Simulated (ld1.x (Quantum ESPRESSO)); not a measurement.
Tm: pseudopotential generation

Thulium (Tm, Z = 69), core [Kr] 4d10, reference valence 4f13 5s2 5p6 5d0 6s1.75 6p0 (an ion of charge +0.25), valence charge 23. Level asked for: TM potential, LDA (PZ), scalar-relativistic, made with ld1.x (Quantum ESPRESSO) 7.5.

**The input**
```
 &input
   title='Tm', zed=69., rel=1, dft='PZ', iswitch=3,
   config='[Xe] 4f13 5d0 6s1.75 6p0',
   nld=4, rlderiv=3.60, eminld=-6.0, emaxld=5.0, deld=0.02
 /
 &inputp
   pseudotype=2, tm=.true., lloc=2,
   nlcc=.true.,
   file_pseudopw='Tm.UPF', file_wfcaegen='ae.wfc', file_wfcncgen='nc.wfc', file_beta='beta', file_chi='chi'
 /
4
5S  1  0   2.00   0.00  2.10  2.10  0.0
5P  2  1   6.00   0.00  2.00  2.00  0.0
4F  4  3  13.00   0.00  0.75  0.75  0.0
5D  3  2   0.00   0.00  3.30  3.30  0.0
 &test
   configts(1)='4f13 5s2 5p6 5d0 6s1.75 6p0'
 /
```

Launched with:
```bash
ld1.x < Tm.in > Tm.out
```

**Output**
```
     Program LD1 v.7.5
     --------------------------- All-electron run ----------------------------

     Tm
     scalar relativistic calculation

     atomic number is 69.00
     dft =PZ   lsd =0 sic =0 latt =0  beta=0.20 tr2=1.0E-14
     Exchange-correlation= PZ
                           (   1   1   0   0   0   0   0)
     mesh =1269 r(mesh) = 101.07810 a.u. xmin = -7.00 dx = 0.01250
     1 Ry =  13.60569312 eV, c = 137.03599908

     n l     nl                  e(Ry)          e(Ha)          e(eV)
     1 0     1S 1( 2.00)     -4354.1099     -2177.0550    -59240.6833
     2 0     2S 1( 2.00)      -734.7830      -367.3915     -9997.2325
     2 1     2P 1( 6.00)      -649.0225      -324.5112     -8830.4009
     3 0     3S 1( 2.00)      -165.1865       -82.5932     -2247.4766
     3 1     3P 1( 6.00)      -139.2212       -69.6106     -1894.2006
     4 0     4S 1( 2.00)       -32.5871       -16.2936      -443.3702
     4 1     4P 1( 6.00)       -24.0509       -12.0254      -327.2290
     3 2     3D 1(10.00)      -107.1097       -53.5549     -1457.3024
     5 0     5S 1( 2.00)        -4.0511        -2.0255       -55.1175
     5 1     5P 1( 6.00)        -2.1040        -1.0520       -28.6267
     4 2     4D 1(10.00)       -12.7164        -6.3582      -173.0154
     4 3     4F 1(13.00)        -0.3585        -0.1792        -4.8775
     5 2     5D 1( 0.00)        -0.1694        -0.0847        -2.3043
     6 0     6S 1( 1.75)        -0.3910        -0.1955        -5.3201
     6 1     6P 1( 0.00)        -0.1624        -0.0812        -2.2098

     final scf error:  7.3E-15 reached in  38 iterations

     Etot =  -27117.972994 Ry,  -13558.986497 Ha, -368958.818670 eV

     Ekin =   29472.215655 Ry,   14736.107828 Ha,  400989.921859 eV
     Encl =  -66664.440909 Ry,  -33332.220454 Ha, -907015.925218 eV
     Eh   =   10627.567218 Ry,    5313.783609 Ha,  144595.418207 eV
     Exc  =    -553.314958 Ry,    -276.657479 Ha,   -7528.233518 eV

     normalization and overlap integrals

     s(1S/1S) =  1.000000  <r> =   0.0200  <r2> =    0.0005  r(max) =   0.0126
     s(2S/2S) =  1.000000  <r> =   0.0849  <r2> =    0.0085  r(max) =   0.0718
     s(2P/2P) =  1.000000  <r> =   0.0754  <r2> =    0.0069  r(max) =   0.0588
     s(3S/3S) =  1.000000  <r> =   0.2212  <r2> =    0.0559  r(max) =   0.2026
     s(3P/3P) =  1.000000  <r> =   0.2205  <r2> =    0.0563  r(max) =   0.2001
     s(4S/4S) =  1.000000  <r> =   0.4981  <r2> =    0.2802  r(max) =   0.4623
     s(4P/4P) =  1.000000  <r> =   0.5287  <r2> =    0.3183  r(max) =   0.4860
     s(3D/3D) =  1.000000  <r> =   0.1999  <r2> =    0.0469  r(max) =   0.1638
     s(5S/5S) =  1.000000  <r> =   1.2297  <r2> =    1.7063  r(max) =   1.0952
     s(5P/5P) =  1.000000  <r> =   1.4745  <r2> =    2.4861  r(max) =   1.2566
     s(4D/4D) =  1.000000  <r> =   0.5719  <r2> =    0.3800  r(max) =   0.4983
     s(4F/4F) =  1.000000  <r> =   0.8096  <r2> =    0.9217  r(max) =   0.4921
     s(5D/5D) =  1.000000  <r> =   3.2688  <r2> =   13.5834  r(max) =   2.0717
     s(6S/6S) =  1.000000  <r> =   3.8066  <r2> =   16.4796  r(max) =   3.2088
     s(6P/6P) =  1.000000  <r> =   5.3324  <r2> =   32.5450  r(max) =   4.4411

     ------------------------ End of All-electron run ------------------------

     --------------------- Generating NC pseudopotential ---------------------

      Generating local pot.: lloc=2, matching radius rcloc =   3.3000

      Computing core charge for nlcc:

       r > 0.64 : true rho core
       r < 0.64 : rho core = a sin(br)/r    a=  80.20  b=   3.96

      Integrated core pseudo-charge :  20.56

      Wfc   5S  rcut= 2.098  Using Troullier-Martins method

      Wfc   5P  rcut= 1.995  Using Troullier-Martins method

      Wfc   4F  rcut= 0.753  Using Troullier-Martins method

     ------------------- End of pseudopotential generation -------------------

     --------------------------- All-electron run ----------------------------

     Tm
     scalar relativistic calculation

     atomic number is 69.00
     dft =PZ   lsd =0 sic =0 latt =0  beta=0.20 tr2=1.0E-14
     Exchange-correlation= PZ
                           (   1   1   0   0   0   0   0)
     mesh =1269 r(mesh) = 101.07810 a.u. xmin = -7.00 dx = 0.01250
     1 Ry =  13.60569312 eV, c = 137.03599908

     n l     nl                  e(Ry)          e(Ha)          e(eV)
     1 0     1S 1( 2.00)     -4354.1099     -2177.0550    -59240.6833
     2 0     2S 1( 2.00)      -734.7830      -367.3915     -9997.2325
     2 1     2P 1( 6.00)      -649.0225      -324.5112     -8830.4009
     3 0     3S 1( 2.00)      -165.1865       -82.5932     -2247.4766
     3 1     3P 1( 6.00)      -139.2212       -69.6106     -1894.2006
     4 0     4S 1( 2.00)       -32.5871       -16.2936      -443.3702
     4 1     4P 1( 6.00)       -24.0509       -12.0254      -327.2290
     3 2     3D 1(10.00)      -107.1097       -53.5549     -1457.3024
     5 0     5S 1( 2.00)        -4.0511        -2.0255       -55.1175
     5 1     5P 1( 6.00)        -2.1040        -1.0520       -28.6267
     4 2     4D 1(10.00)       -12.7164        -6.3582      -173.0154
     4 3     4F 1(13.00)        -0.3585        -0.1792        -4.8775
     5 2     5D 1( 0.00)        -0.1694        -0.0847        -2.3043
     6 0     6S 1( 1.75)        -0.3910        -0.1955        -5.3201
     6 1     6P 1( 0.00)        -0.1624        -0.0812        -2.2098

     final scf error:  7.3E-15 reached in  38 iterations

     Etot =  -27117.972994 Ry,  -13558.986497 Ha, -368958.818670 eV

     Ekin =   29472.215655 Ry,   14736.107828 Ha,  400989.921859 eV
     Encl =  -66664.440909 Ry,  -33332.220454 Ha, -907015.925218 eV
     Eh   =   10627.567218 Ry,    5313.783609 Ha,  144595.418207 eV
     Exc  =    -553.314958 Ry,    -276.657479 Ha,   -7528.233518 eV

     normalization and overlap integrals

     s(1S/1S) =  1.000000  <r> =   0.0200  <r2> =    0.0005  r(max) =   0.0126
     s(2S/2S) =  1.000000  <r> =   0.0849  <r2> =    0.0085  r(max) =   0.0718
     s(2P/2P) =  1.000000  <r> =   0.0754  <r2> =    0.0069  r(max) =   0.0588
     s(3S/3S) =  1.000000  <r> =   0.2212  <r2> =    0.0559  r(max) =   0.2026
     s(3P/3P) =  1.000000  <r> =   0.2205  <r2> =    0.0563  r(max) =   0.2001
     s(4S/4S) =  1.000000  <r> =   0.4981  <r2> =    0.2802  r(max) =   0.4623
     s(4P/4P) =  1.000000  <r> =   0.5287  <r2> =    0.3183  r(max) =   0.4860
     s(3D/3D) =  1.000000  <r> =   0.1999  <r2> =    0.0469  r(max) =   0.1638
     s(5S/5S) =  1.000000  <r> =   1.2297  <r2> =    1.7063  r(max) =   1.0952
     s(5P/5P) =  1.000000  <r> =   1.4745  <r2> =    2.4861  r(max) =   1.2566
     s(4D/4D) =  1.000000  <r> =   0.5719  <r2> =    0.3800  r(max) =   0.4983
     s(4F/4F) =  1.000000  <r> =   0.8096  <r2> =    0.9217  r(max) =   0.4921
     s(5D/5D) =  1.000000  <r> =   3.2688  <r2> =   13.5834  r(max) =   2.0717
     s(6S/6S) =  1.000000  <r> =   3.8066  <r2> =   16.4796  r(max) =   3.2088
     s(6P/6P) =  1.000000  <r> =   5.3324  <r2> =   32.5450  r(max) =   4.4411

     ------------------------ End of All-electron run ------------------------

     Computing logarithmic derivative in   3.61345

       Warning: n=4, l=3 expected 0 nodes, found 1
       Setting wfc to zero for this iteration
       (This warning will only be printed once per wavefunction)

       Warning: n=1, l=0 expected 0 nodes, found 1
       Setting wfc to zero for this iteration
       (This warning will only be printed once per wavefunction)

       Warning: n=2, l=1 expected 0 nodes, found 1
       Setting wfc to zero for this iteration
       (This warning will only be printed once per wavefunction)

       Warning: n=2, l=0 expected 1 nodes, found 2
       Setting wfc to zero for this iteration
       (This warning will only be printed once per wavefunction)

 %%%%%%%%%%%%%%%%%%%%%%%%%%%%%%%%%%%%%%%%%%%%%%%%%%%%%%%%%%%%%%%%%%%%%%%%%%%%%%
     Error in routine run_pseudo (1):
     Errors in PS-KS equation
 %%%%%%%%%%%%%%%%%%%%%%%%%%%%%%%%%%%%%%%%%%%%%%%%%%%%%%%%%%%%%%%%%%%%%%%%%%%%%%

     stopping ...
```

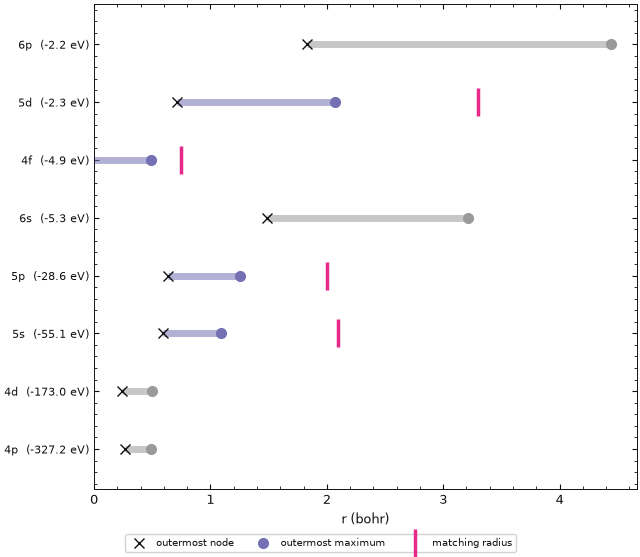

Figure 1. Outer shells of the all-electron reference atom: each bar runs from the outermost node (or the nucleus) to the outermost maximum of u(r); the tick is the radius chosen for the pseudo-wave. Shells without a tick have no pseudo-wave of their own. Levels, nodes and maxima are from ld1.x, scalar-relativistic.

- Radii against the shells: 5s: 2.10 bohr, outside the maximum; 5p: 2.00 bohr, outside the maximum; 4f: 0.75 bohr, outside the maximum; 5d: 3.30 bohr, outside the maximum.

**What the run reported**

- outcome: ended with an error
- hardware: 1 CPU thread, shared host
- wall time: 0.56 s

**What went wrong**

The generator stopped with the message “run_pseudo: Errors in PS-KS equation”. In words: the pseudo-atom solver did not find the valence states with the expected number of nodes, which is the usual sign of a ghost state.
